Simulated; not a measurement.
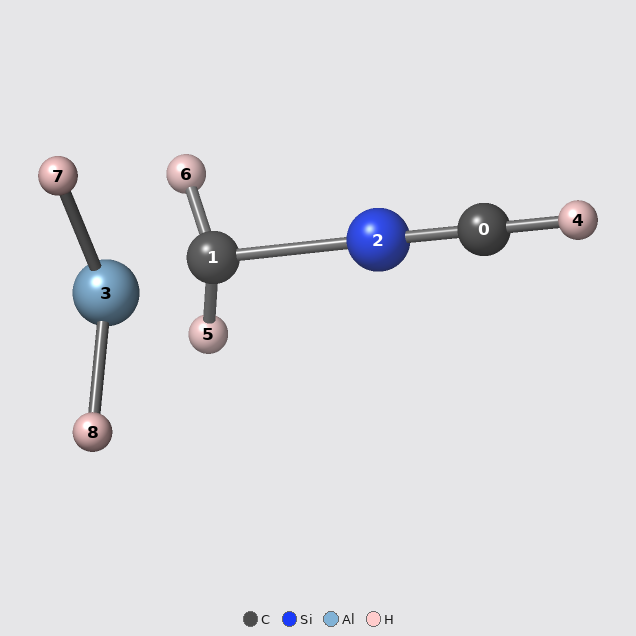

The structure as it stands in the input. Atoms are numbered from 0, in the order of the input.

Input:

```yaml
crystal:
  periodic: [false, false, false]
  atoms:
    - {symbol: C, position_ang: [0.183528, 1.110128, -2.172534]}
    - {symbol: C, position_ang: [0.803048, 0.298233, 0.688074]}
    - {symbol: Si, position_ang: [0.481935, 0.827210, -1.036620]}
    - {symbol: Al, position_ang: [-1.045718, -1.271551, 1.079037]}
    - {symbol: H, position_ang: [-0.062231, 1.373389, -3.175847]}
    - {symbol: H, position_ang: [0.798822, 1.160875, 1.304053]}
    - {symbol: H, position_ang: [1.772167, -0.129415, 0.727128]}
    - {symbol: H, position_ang: [-0.883393, -2.803344, 0.694626]}
    - {symbol: H, position_ang: [-2.438089, -0.741315, 1.627380]}
basis:
  gaussian: {orbitals: def2-SVP}
hamiltonian: {xc: pbe, dispersion: d4}
relax: {f_tol: 0.03, max_steps: 250}
```

It was started with:

```sh
dft run in.yaml --threads 2 --pin off --events-out ev --progress --plain --max-ram 4352MiB
```

Output (its end):

```
mean field -16609.97238638 eV, -610.4052265559 hartree, gradient 2.2e-5 eV, S^2 0.000000; 2 other end points of the search recorded, 0 dependent functions left out
the calculation of the forces begins
reference -16609.97242522 eV, -610.4052279831 hartree; 22, 22 occupied and 67, 67 virtual orbitals, 995 factors
Total energy: -16610.19726845 eV, -610.4134908195 hartree
Atom 0 at    -0.406874     0.435735    -1.658354 Å, force    -0.024448    -0.018233    -0.000937 eV/Å
Atom 1 at     0.907910     0.246825     0.977565 Å, force    -0.003393    -0.003684     0.003502 eV/Å
Atom 2 at     0.893300     0.989519    -0.704872 Å, force     0.006522     0.001701     0.007059 eV/Å
Atom 3 at    -0.833001    -0.659731     0.070721 Å, force     0.000833     0.003437    -0.006734 eV/Å
Atom 4 at    -0.802270     0.590669    -2.670456 Å, force     0.007980     0.006732    -0.001113 eV/Å
Atom 5 at     0.724616     0.951083     1.813344 Å, force     0.001524    -0.002153    -0.001660 eV/Å
Atom 6 at     1.761940    -0.424394     1.197115 Å, force    -0.002129     0.002231     0.000327 eV/Å
Atom 7 at    -0.509761    -2.224032    -0.124682 Å, force     0.005184     0.006680     0.000543 eV/Å
Atom 8 at    -2.125791    -0.081464     0.834916 Å, force     0.007926     0.003288    -0.000986 eV/Å
Dipole moment:     0.482681     0.370950    -0.015577 e Å
```

Cost: the run behind this (9 atoms in its input) needed 15 s (wall time) on 2 threads of Intel Xeon Platinum 8559C. The host was shared, and the program was a development build.
